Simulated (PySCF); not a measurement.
**Excited-state calculation of C7H14GeO**

- system: C7H14GeO
- method: TDDFT B3LYP/def2-SVPD, vertical, gas phase, core orbitals frozen in the response (PySCF 2.14.0)

The geometry comes from this level: PBE0-D3(BJ)/def2-SVP. It belongs to a series of runs on one base structure; here: constitutional isomer.

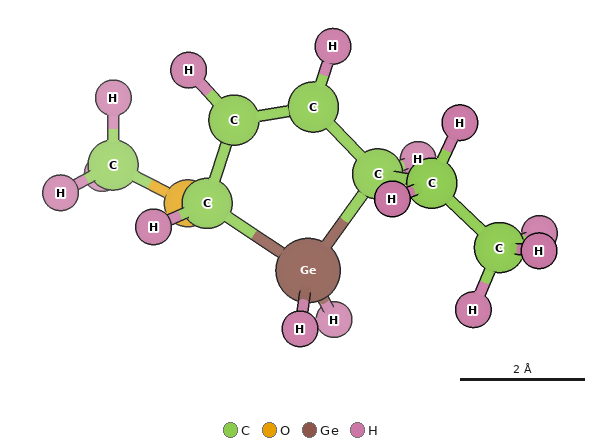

*The input geometry (ball-and-stick view, seen at a tilt). Sticks mark near contacts.*

Bond lengths as drawn: C–C 1.34 to 1.53 Å, C–Ge 1.98 Å, C–H 1.10 to 1.11 Å, C–O 1.39 to 1.41 Å and Ge–H 1.54 Å.

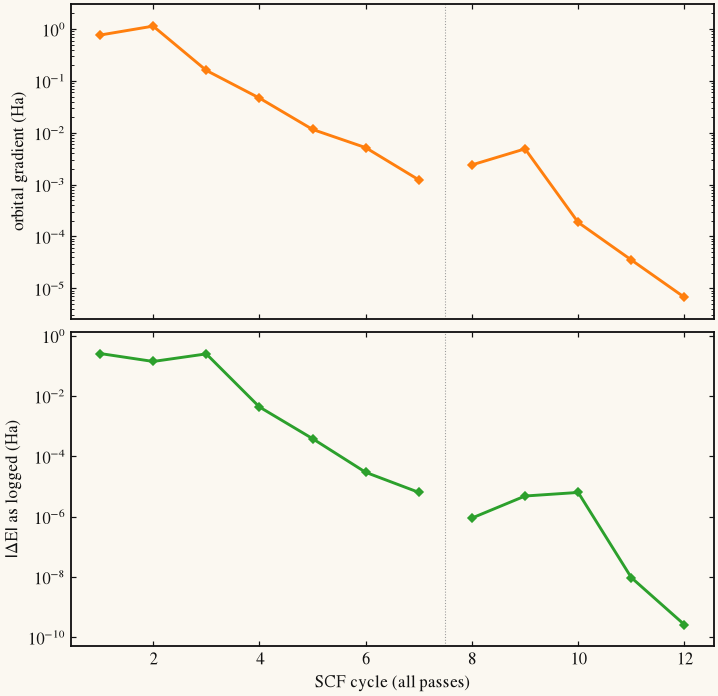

*Convergence of the self-consistent field: orbital gradient and size of the energy change against the SCF cycle. The dotted line marks the change from a coarse to the final integration grid.*

The first 7 cycles use a coarse grid, the final grid takes over at cycle 8, and the field converges after 12 cycles in all.

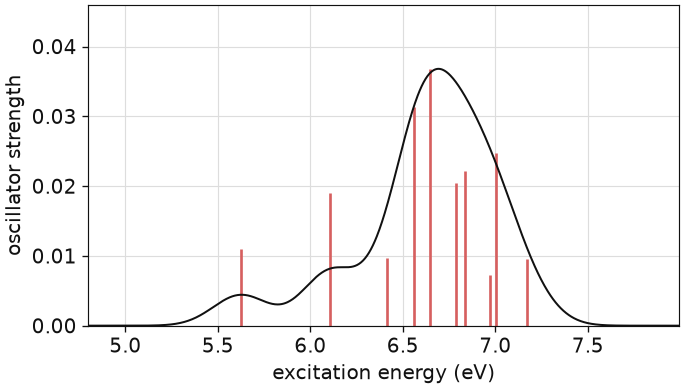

*Computed excitations as sticks (degenerate states added up, dark ones marked on the axis), with a Gaussian envelope of 0.35 eV full width at half maximum, scaled to the tallest.*

Of the 10 states the lowest lies at 5.62 eV (f = 0.011); the strongest line is at 6.65 eV, or 186 nm (f = 0.037).

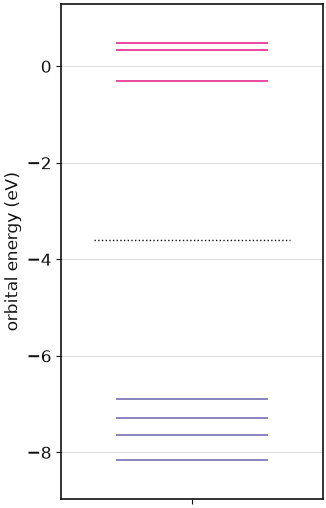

*Orbital energies near the frontier; the dotted line parts filled from empty levels, and levels within 0.02 eV of each other stand side by side.*

Highest filled −6.90 eV, lowest empty −0.30 eV, 6.60 eV apart.

The input that produced these results follows, with the program's output.

### The input
```
{"job": {"kind": "uv", "xc": "B3LYP", "basis": "def2-SVPD", "ip": true}, "charge": 0, "multiplicity": 1}
C     -3.466807    -0.463990    -0.146716
C     -2.426400     0.642225    -0.094118
C     -1.084905     0.186369     0.479541
C     -0.073880     1.295575     0.601949
C      1.185195     1.158145     0.159607
C      1.631153    -0.144050    -0.462361
O      2.510334    -0.892635     0.350078
C      3.804392    -0.378239     0.428357
Ge    -0.084137    -1.124197    -0.613146
H     -4.433156    -0.094007    -0.521021
H     -3.637487    -0.897954     0.851704
H     -3.148013    -1.284032    -0.811126
H     -2.268479     1.055472    -1.105909
H     -2.812516     1.481101     0.513983
H     -1.263327    -0.242851     1.483829
H     -0.395257     2.238616     1.064217
H      1.898260     1.983949     0.264914
H      2.103594     0.041567    -1.449049
H      4.411325    -1.086833     1.009987
H      4.262474    -0.265702    -0.575224
H      3.846075     0.605755     0.933408
H     -0.616898    -1.142483    -2.061249
H     -0.017042    -2.553426    -0.055202
```

The first line tells a small driver script what to run in PySCF; the rest is the geometry in Å.

Command:
```bash
OMP_NUM_THREADS=1 python <driver script> task.json out
```

### The program's output
```
coarse grid: 83464 points
cycle   1  E = -2426.7931535637  dE =  2.559e-01  |g| = 7.666e-01  |ddm| = 9.232e+00
cycle   2  E = -2426.6537991466  dE =  1.394e-01  |g| = 1.140e+00  |ddm| = 3.116e+00
cycle   3  E = -2426.9024376036  dE = -2.486e-01  |g| = 1.594e-01  |ddm| = 2.030e+00
cycle   4  E = -2426.9067579983  dE = -4.320e-03  |g| = 4.666e-02  |ddm| = 2.943e-01
cycle   5  E = -2426.9071427057  dE = -3.847e-04  |g| = 1.159e-02  |ddm| = 1.080e-01
cycle   6  E = -2426.9071720903  dE = -2.938e-05  |g| = 5.157e-03  |ddm| = 3.432e-02
cycle   7  E = -2426.9071784473  dE = -6.357e-06  |g| = 1.233e-03  |ddm| = 1.111e-02
final grid: 177912 points
cycle   8  E = -2426.9070988211  dE =  8.942e-07  |g| = 2.396e-03  |ddm| = 2.716e-02
cycle   9  E = -2426.9070940103  dE =  4.811e-06  |g| = 4.886e-03  |ddm| = 1.400e-02
cycle  10  E = -2426.9071003253  dE = -6.315e-06  |g| = 1.863e-04  |ddm| = 9.337e-03
cycle  11  E = -2426.9071003348  dE = -9.486e-09  |g| = 3.514e-05  |ddm| = 4.745e-04
cycle  12  E = -2426.9071003350  dE = -2.597e-10  |g| = 6.683e-06  |ddm| = 8.315e-05
converged SCF energy = -2426.9071003350

Static polarisability (au): isotropic 119.843, principal 95.734 114.962 148.833

Singlet excitations
state   eV       nm        f      main configurations
  1   5.6239    220.5   0.01102   H->L 0.79, H-1->L 0.17
  2   6.1048    203.1   0.01897   H-1->L 0.56, H-2->L 0.38
  3   6.4124    193.4   0.00970   H->L+1 0.76, H->L+2 0.12
  4   6.5596    189.0   0.03135   H->L+2 0.51, H->L+1 0.18, H-2->L 0.11
  5   6.6488    186.5   0.03680   H->L+2 0.28, H-2->L 0.24, H-3->L 0.22
  6   6.7862    182.7   0.02043   H-1->L+1 0.48, H-3->L 0.24, H-1->L+2 0.19
  7   6.8384    181.3   0.02209   H-3->L 0.45, H-1->L+1 0.27, H->L+3 0.08
  8   6.9705    177.9   0.00727   H->L+3 0.60, H-1->L+2 0.23
  9   7.0023    177.1   0.02481   H-1->L+2 0.30, H->L+4 0.24, H->L+3 0.11
 10   7.1703    172.9   0.00953   H-2->L+1 0.46, H->L+4 0.20, H->L+5 0.12

Triplet excitations (Tamm-Dancoff, eV): 4.2648 5.4953 6.0491 6.3197
Vertical ionisation energy (delta-SCF) = 8.7496 eV
```

### Summary

| quantity | value |
| --- | --- |
| outcome | converged |
| total energy | −2426.907100 hartree |
| HOMO | −6.90 eV |
| LUMO | −0.30 eV |
| dipole moment | 1.21 D |
| mean polarisability | 119.84 a.u. |
| vertical ionisation energy | 8.75 eV |
| lowest singlet excitation | 5.62 eV |
| hardware | 1 CPU thread, shared host |
| wall time | 19 min |
| peak memory | 1.5 GiB |

Spin–orbit coupling is left out, which matters for the heavy atoms.

Hardware: one thread of Arm Neoverse N1. The machine was shared with other jobs.
